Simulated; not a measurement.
A series of calculations on BHCl₃F

### Relaxation

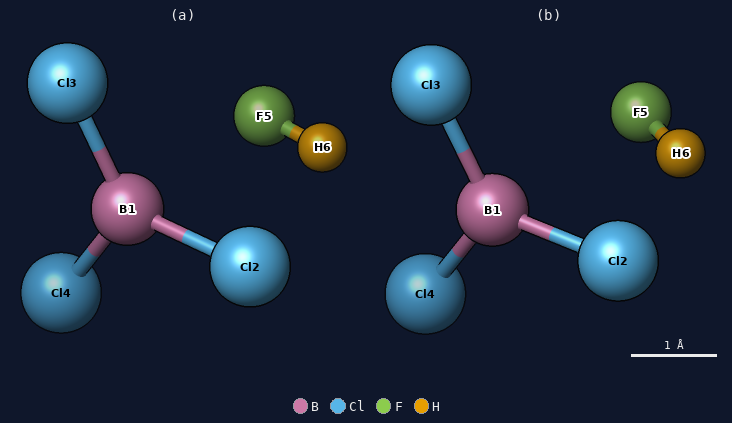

The structure of BHCl$_{3}$F before (left) and after (right) a relaxation, at one scale.

The picture is a ball-and-stick view, seen at a tilt.

The run was meant to prepare an end point of a later path (reaction) calculation, from a guessed geometry; whether the relaxed structure still is that end point isn't judged here.

Method: RKS PBE-D4/def2-SVP.

Input
```yaml
crystal:
  periodic: [false, false, false]
  atoms:
    - { symbol: B, position_ang: [-0.000891, 0.266741, 0.036031] }
    - { symbol: Cl, position_ang: [-0.005297, 0.631117, 1.829603] }
    - { symbol: Cl, position_ang: [1.524277, 0.271393, -0.813834] }
    - { symbol: Cl, position_ang: [-1.529021, 0.199612, -0.806403] }
    - { symbol: F, position_ang: [0.062314, -2.180439, 0.635597] }
    - { symbol: H, position_ang: [0.068918, -1.917625, 1.529707] }
basis:
  gaussian: { orbitals: def2-SVP }
hamiltonian:
  xc: pbe
  dispersion: d4
relax:
  f_tol: 0.03
  max_steps: 50
output:
  orbitals: {}
```

Command:
```bash
dft run input.yaml --threads 2 --pin off --max-ram 3072MiB --backend cpu --events-out ev --progress --plain --runs-dir out
```

Question: What changed between the two?

Answer: Over 6 accepted moves (7 points after the start) the energy falls by 0.94 kcal/mol. The largest force component goes from 0.86 to 0.0078 eV/Å. The line search rejected the trial step at point 2 of the run, counted from 0. F5 moves most after the best rigid fit: 0.15 Å. By element the largest moves are F 0.15 Å, H 0.14 Å, Cl 0.12 Å, B 0.02 Å. Near-neighbour distances that change, for instance: B1–Cl2 1.830 → 1.782 Å, F5–H6 0.932 → 0.940 Å.

Limits of the set-up: the start holds two separate molecules, 2.5 Å apart at their closest, whose relative position is a soft coordinate.

### Relaxation

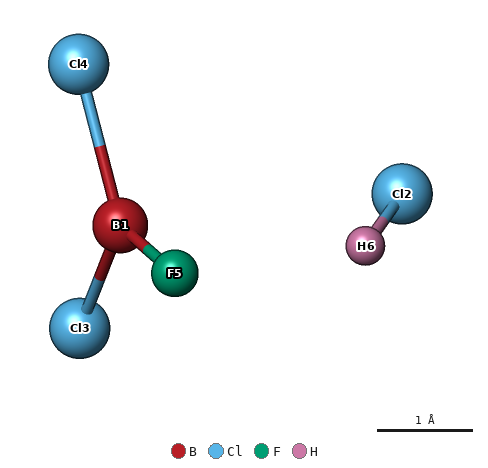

BHCl3F, before the relaxation. A ball-and-stick model, seen at a tilt.

The run was meant to prepare an end point of a later path (reaction) calculation, from a guessed geometry; whether the relaxed structure still is that end point isn't judged here.

Level of theory: RKS PBE-D4/def2-SVP.

Input file:
```yaml
crystal:
  periodic: [false, false, false]
  atoms:
    - { symbol: B, position_ang: [0.016988, -0.508532, -0.476979] }
    - { symbol: Cl, position_ang: [0.016019, 0.146937, 2.517898] }
    - { symbol: Cl, position_ang: [1.53816, 0.260332, -0.883281] }
    - { symbol: Cl, position_ang: [-1.526193, 0.217756, -0.878296] }
    - { symbol: F, position_ang: [0.034919, -1.729911, 0.050333] }
    - { symbol: H, position_ang: [0.040407, -1.115782, 2.081025] }
basis:
  gaussian: { orbitals: def2-SVP }
hamiltonian:
  xc: pbe
  dispersion: d4
relax:
  f_tol: 0.03
  max_steps: 50
```

Run as
```bash
dft run input.yaml --threads 2 --pin off --max-ram 3072MiB --backend cpu --events-out ev --progress --plain --runs-dir out
```

Question: Where does the relaxation end?

Answer: The atom that moves furthest after the best rigid fit is Cl2 (0.18 Å). By element the largest moves are Cl 0.18 Å, H 0.17 Å, B 0.10 Å, F 0.05 Å. Some distances before and after: Cl2–H6 1.336 → 1.298 Å. After 5 accepted moves (6 points after the start) the energy has fallen by 0.92 kcal/mol. The largest force component goes from 0.96 to 0.021 eV/Å. The line search rejected the trial step at point 1 of the run, counted from 0.

Final geometry:

```xyz
6

B     0.0173   -0.5034   -0.5764
Cl    0.0194    0.1065    2.6948
Cl    1.5364    0.2614   -0.9888
Cl   -1.5252    0.2175   -0.9808
F     0.0360   -1.6990    0.0131
H     0.0364   -1.1122    2.2489
```

After the run, drawn alike:

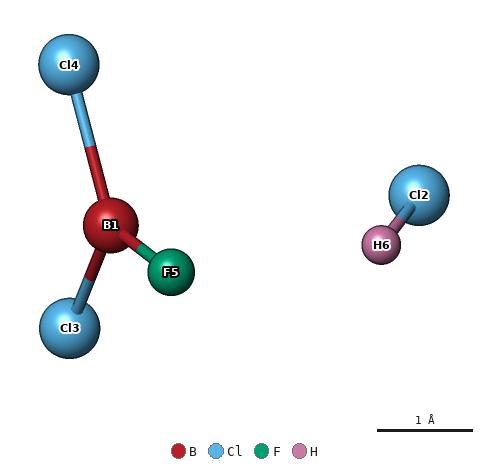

### Path

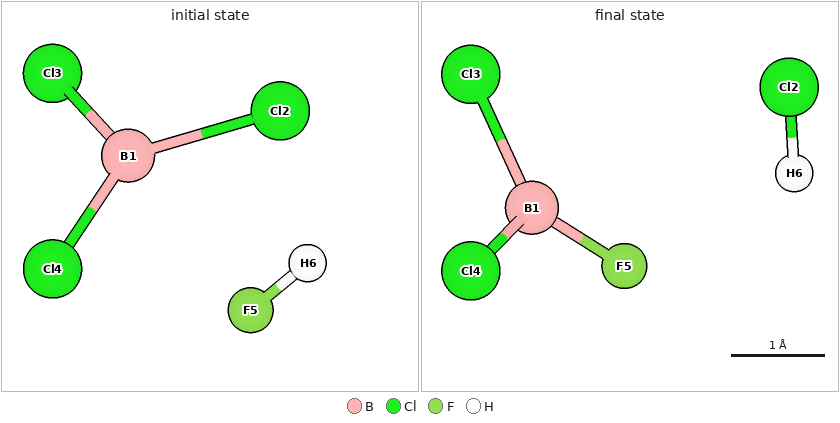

The two relaxed end points of a path for BHCl3F, made up at the start of BCl$_{3}$ and HF. A ball-and-stick model, seen from a free direction.

These are results of RKS PBE-D4/def2-SVP, not measurements.

Set-up: 9 movable images; climbing image; force threshold 0.05 eV/Å; iteration limit 60.

Start:
```xyz
6

B    -0.0002    0.2894    0.0336
Cl    0.0003    0.5166    1.8009
Cl    1.5197    0.3127   -0.8236
Cl   -1.5254    0.2350   -0.8127
F     0.0684   -2.3050    0.7169
H     0.0575   -1.7779    1.4956
```

End:
```xyz
6

B     0.0170   -0.4858   -0.5771
Cl    0.0153    0.0649    2.7046
Cl    1.5272    0.3031   -0.9768
Cl   -1.5338    0.2253   -0.9672
F     0.0494   -1.6915   -0.0094
H     0.0453   -1.1453    2.2367
```

### What barrier does the band find between them, and by what path?

The highest point, image 4, lies 7.8 kcal/mol above the start and 22.5 kcal/mol above the end; the end is at −14.7 kcal/mol relative to the start. Breaking: B1–Cl2 (1.78 → 2.03 at the top → 3.33 Å), F5–H6 (0.94 → 1.16 at the top → 2.31 Å). Forming: B1–F5 (2.68 → 1.58 at the top → 1.33 Å), Cl2–H6 (2.32 → 1.59 at the top → 1.30 Å). The band is converged. At the top, the vibrational analysis gives one imaginary mode (637i cm⁻¹), as a transition state must have.

Energies of the converged images:

| image | path (Å) | E (kcal/mol) |
| --- | --- | --- |
| 0 | 0.00 | 0.0 |
| 1 | 0.27 | 0.5 |
| 2 | 0.54 | 2.0 |
| 3 | 0.81 | 4.9 |
| 4 | 1.09 | 7.8 |
| 5 | 1.33 | 3.5 |
| 6 | 1.58 | -4.6 |
| 7 | 1.82 | -10.5 |
| 8 | 2.07 | -13.4 |
| 9 | 2.31 | -14.5 |
| 10 | 2.55 | -14.7 |

The geometry at the top of the path:

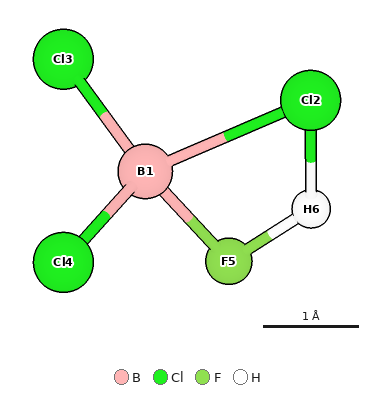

Limits of the set-up: the start holds two separate molecules, 2.3 Å apart at their closest, whose relative position is a soft coordinate.

Wall time of the runs: PBE-D4/def2-SVP relaxation (2 runs, 6 atoms), 16 to 19 s each; PBE-D4/def2-SVP vibrational analysis, 29 s; PBE-D4/def2-SVP path search (6 atoms), 6.6 min. They ran on 2 threads of Arm Neoverse N1. This isn't a like-for-like benchmark. The hosts were shared, so the times are rough. The program was a development build.
